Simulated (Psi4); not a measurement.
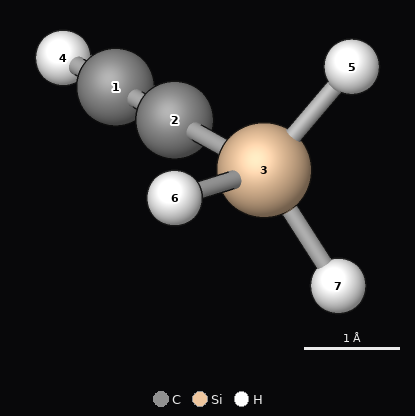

**Figure 1.** The structure as given in the input (ball-and-stick view, seen at a tilt; atoms are numbered from 1 in the order of the input). Bond lengths as drawn: C–C 1.21 Å, C–H 1.07 Å, C–Si 1.82 Å and H–Si 1.48 Å.

# Energy and gradient calculation, with input and output: C$_{2}$H$_{4}$Si

C$_{2}$H$_{4}$Si, SMILES C#C[SiH3], computed with HF/cc-pVDZ, RHF (Psi4 1.11).

The geometry comes from this level: PBE0-D4/def2-TZVP.

The input (calc.py):
```python
import psi4

psi4.set_memory(1600000000)
psi4.set_num_threads(1)
psi4.set_output_file('psi4.out', False)

molecule = psi4.geometry("""
C     -0.580700    -1.871400     0.172200
C     -0.218500    -0.726500     0.062400
Si     0.329800     1.004300    -0.103800
H     -0.901000    -2.883500     0.269300
H     -0.094500     1.528300    -1.425000
H     -0.281700     1.818100     0.974900
H      1.807900     1.062900     0.004400
symmetry c1
""")

psi4.set_options(dict(basis='cc-pVDZ', scf_type='df', guess='sapgau'))

energy_value = psi4.gradient("scf", molecule=molecule)
print('gradient / Eh bohr^-1')
print(energy_value.np.round(6))
```

Launch command:
```bash
python calc.py
```

Output:
```
Psi4 1.11 release

gradient() will perform analytic gradient computation.

   => Loading Basis Set <=

    Name: CC-PVDZ
    Role: ORBITAL
    Keyword: BASIS

         ---------------------------------------------------------
                                   SCF
                              RHF Reference
                        1 Threads,   1525 MiB Core
         ---------------------------------------------------------

  ==> Geometry <==

    Molecular point group: c1
    Full point group: C1

    Geometry (in Angstrom), charge = 0, multiplicity = 1:

       Center              X                  Y                   Z               Mass
    ------------   -----------------  -----------------  -----------------  -----------------
         C           -0.583757463625    -1.843907016579     0.176959752734    12.000000000000
         C           -0.221557463625    -0.699007016579     0.067159752734    12.000000000000
         SI           0.326742536375     1.031792983421    -0.099040247266    27.976926534650
         H           -0.904057463625    -2.856007016579     0.274059752734     1.007825032230
         H           -0.097557463625     1.555792983421    -1.420240247266     1.007825032230
         H           -0.284757463625     1.845592983421     0.979659752734     1.007825032230
         H            1.804842536375     1.090392983421     0.009159752734     1.007825032230

  Running in c1 symmetry.

  Rotational constants: A =      2.84532  B =      0.16144  C =      0.16144 [cm^-1]
  Rotational constants: A =  85300.42220  B =   4839.89335  C =   4839.88315 [MHz]
  Nuclear repulsion =   83.047890735857266

  Charge       = 0
  Multiplicity = 1
  Electrons    = 30
  Nalpha       = 15
  Nbeta        = 15

  ==> Algorithm <==

  SCF Algorithm Type is DF.
  DIIS enabled.
  MOM disabled.
  Fractional occupation disabled.
  Guess Type is SAPGAU.
  Energy threshold   = 1.00e-08
  Density threshold  = 1.00e-08
  Integral threshold = 1.00e-12

  ==> Primary Basis <==

  Basis Set: CC-PVDZ
    Blend: CC-PVDZ
    Number of shells: 32
    Number of basis functions: 66
    Number of Cartesian functions: 69
    Spherical Harmonics?: true
    Max angular momentum: 2

   => Loading Basis Set <=

    Name: (CC-PVDZ AUX)
    Role: JKFIT
    Keyword: DF_BASIS_SCF

   => Loading Basis Set <=

    Name: SAP_HELFEM_LARGE
    Role: ORBITAL
    Keyword: SAPGAU_BASIS

  ==> Integral Setup <==

  DFHelper Memory: AOs need 0.013 GiB; user supplied 1.118 GiB.
  SCF_SUBTYPE=INCORE selected. In-core MEM_DF algorithm will be used.
  Using in-core AOs.

  ==> MemDFJK: Density-Fitted J/K Matrices <==

    J tasked:                   Yes
    K tasked:                   Yes
    wK tasked:                   No
    Memory [MiB]:              1144
    Algorithm:                 Core
    Schwarz Cutoff:           1E-12
    Mask sparsity (%):       0.3673
    Fitting Condition:        1E-10

   => Auxiliary Basis Set <=

  Basis Set: (CC-PVDZ AUX)
    Blend: CC-PVDZ-JKFIT
    Number of shells: 120
    Number of basis functions: 344
    Number of Cartesian functions: 392
    Spherical Harmonics?: true
    Max angular momentum: 3

  Minimum eigenvalue in the overlap matrix is 6.7891589774E-04.
  Reciprocal condition number of the overlap matrix is 1.6594718924E-04.
    Using symmetric orthogonalization.

  ==> Pre-Iterations <==

   -------------------------------------------------------
    Irrep   Nso     Nmo     Nalpha   Nbeta   Ndocc  Nsocc
   -------------------------------------------------------
     A         66      66      15      15      15       0
   -------------------------------------------------------
    Total      66      66      15      15      15       0
   -------------------------------------------------------

  ==> Iterations <==

                           Total Energy        Delta E     RMS |[F,P]|

   @DF-RHF iter   1:  -366.57729135514069   -3.66577e+02   1.07559e-02 DIIS/ADIIS
   @DF-RHF iter   2:  -366.86631483274726   -2.89023e-01   5.23117e-03 DIIS/ADIIS
   @DF-RHF iter   3:  -366.92955781509079   -6.32430e-02   1.60749e-03 DIIS/ADIIS
   @DF-RHF iter   4:  -366.93517926756999   -5.62145e-03   3.21417e-04 DIIS/ADIIS
   @DF-RHF iter   5:  -366.93551009803059   -3.30830e-04   5.98660e-05 DIIS
   @DF-RHF iter   6:  -366.93553028045693   -2.01824e-05   1.38257e-05 DIIS
   @DF-RHF iter   7:  -366.93553130814792   -1.02769e-06   2.02847e-06 DIIS
   @DF-RHF iter   8:  -366.93553132928611   -2.11382e-08   2.96873e-07 DIIS
   @DF-RHF iter   9:  -366.93553132964723   -3.61126e-10   5.73789e-08 DIIS
   @DF-RHF iter  10:  -366.93553132966167   -1.44382e-11   5.54158e-09 DIIS
  Energy and wave function converged.

  ==> Post-Iterations <==

    Orbital Energies [Eh]
    ---------------------

    Doubly Occupied:

       1A    -68.799220     2A    -11.252034     3A    -11.226551
       4A     -6.147729     5A     -4.254321     6A     -4.253707
       7A     -4.253707     8A     -1.028661     9A     -0.782572
      10A     -0.712279    11A     -0.555251    12A     -0.498861
      13A     -0.498840    14A     -0.401156    15A     -0.401153

    Virtual:

      16A      0.141413    17A      0.141420    18A      0.161701
      19A      0.200904    20A      0.238622    21A      0.244032
      22A      0.244050    23A      0.396033    24A      0.411731
      25A      0.411740    26A      0.503532    27A      0.536778
      28A      0.571669    29A      0.571678    30A      0.609399
      31A      0.609408    32A      0.692972    33A      0.728132
      34A      0.728133    35A      0.866666    36A      0.896922
      37A      0.896931    38A      0.928268    39A      1.089750
      40A      1.102863    41A      1.102916    42A      1.192714
      43A      1.270603    44A      1.270607    45A      1.355734
      46A      1.355739    47A      1.394175    48A      1.479627
      49A      1.510947    50A      1.626512    51A      1.626560
      52A      1.674416    53A      1.674461    54A      1.817508
      55A      1.845529    56A      1.845546    57A      1.989280
      58A      1.989310    59A      2.131613    60A      2.273617
      61A      2.273678    62A      2.286668    63A      2.541630
      64A      2.541665    65A      2.804367    66A      3.470728

    Final Occupation by Irrep:
              A
    DOCC [    15 ]
    NA   [    15 ]
    NB   [    15 ]

  @DF-RHF Final Energy:  -366.93553132966167

   => Energetics <=

    Nuclear Repulsion Energy =             83.0478907358572656
    One-Electron Energy =                -669.8347583467966615
    Two-Electron Energy =                 219.8513362812777814
    Total Energy =                       -366.9355313296616714

Computation Completed

Properties will be evaluated at   0.000000,   0.000000,   0.000000 [a0]

Properties computed using the SCF density matrix

 Multipole Moments:

 ------------------------------------------------------------------------------------
     Multipole            Electronic (a.u.)      Nuclear  (a.u.)        Total (a.u.)
 ------------------------------------------------------------------------------------

 L = 1.  Multiply by 2.5417464519 to convert [e a0] to [Debye]
 Dipole X            :         -0.5504455            0.4931733           -0.0572721
 Dipole Y            :         -1.7375074            1.5559807           -0.1815267
 Dipole Z            :          0.1671703           -0.1496803            0.0174900
 Magnitude           :                                                    0.1911490

 ------------------------------------------------------------------------------------

	total time  =          1 seconds =       0.02 minutes

         ------------------------------------------------------------
                                   SCF GRAD
         ------------------------------------------------------------

  ==> Geometry <==

    Molecular point group: c1
    Full point group: C1

    Geometry (in Angstrom), charge = 0, multiplicity = 1:

       Center              X                  Y                   Z               Mass
    ------------   -----------------  -----------------  -----------------  -----------------
         C           -0.583757463625    -1.843907016579     0.176959752734    12.000000000000
         C           -0.221557463625    -0.699007016579     0.067159752734    12.000000000000
         SI           0.326742536375     1.031792983421    -0.099040247266    27.976926534650
         H           -0.904057463625    -2.856007016579     0.274059752734     1.007825032230
         H           -0.097557463625     1.555792983421    -1.420240247266     1.007825032230
         H           -0.284757463625     1.845592983421     0.979659752734     1.007825032230
         H            1.804842536375     1.090392983421     0.009159752734     1.007825032230

  Nuclear repulsion =   83.047890735857266

  ==> Basis Set <==

  Basis Set: CC-PVDZ
    Blend: CC-PVDZ
    Number of shells: 32
    Number of basis functions: 66
    Number of Cartesian functions: 69
    Spherical Harmonics?: true
    Max angular momentum: 2

  ==> DFJKGrad: Density-Fitted SCF Gradients <==

    Gradient:                    1
    J tasked:                  Yes
    K tasked:                  Yes
    wK tasked:                  No
    Integrals threads:           1
    Memory [MiB]:             1144
    Schwarz Cutoff:          1E-12
    Fitting Condition:       1E-10

   => Auxiliary Basis Set <=

  Basis Set: (CC-PVDZ AUX)
    Blend: CC-PVDZ-JKFIT
    Number of shells: 120
    Number of basis functions: 344
    Number of Cartesian functions: 392
    Spherical Harmonics?: true
    Max angular momentum: 3

  -Total Gradient:
     Atom            X                  Y                   Z
    ------   -----------------  -----------------  -----------------
       1       -0.004289272291    -0.013592879833     0.001300130725
       2        0.008687731942     0.027498830236    -0.002635929185
       3       -0.004027991800    -0.012761028921     0.001267296390
       4       -0.000224713691    -0.000707015268     0.000068403639
       5       -0.000062595385    -0.000135645979    -0.000024857983
       6       -0.000049772646    -0.000151525570     0.000011071480
       7       -0.000033386126    -0.000150734664     0.000013884934

	total time  =          0 seconds =       0.00 minutes
```

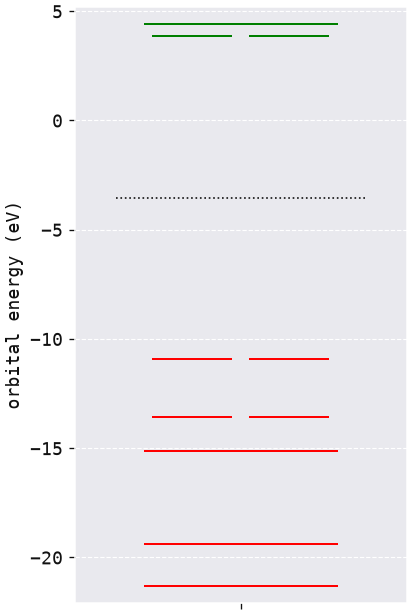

**Figure 2.** Orbital energies near the frontier; the dotted line parts filled from empty levels, and levels within 0.02 eV of each other stand side by side. Highest filled −10.92 eV, lowest empty 3.85 eV, 14.77 eV apart.

Results in brief:

```csv
quantity,value
outcome,converged
total energy,−366.935531 hartree
basis functions,66
largest force,1.489 eV/Å
HOMO,−10.92 eV
LUMO,3.85 eV
dipole moment,0.49 D
hardware,"1 thread of Intel Xeon (Granite Rapids), 16 GiB of memory available, shared host"
wall time,1.8 s
peak memory,0.25 GiB
```
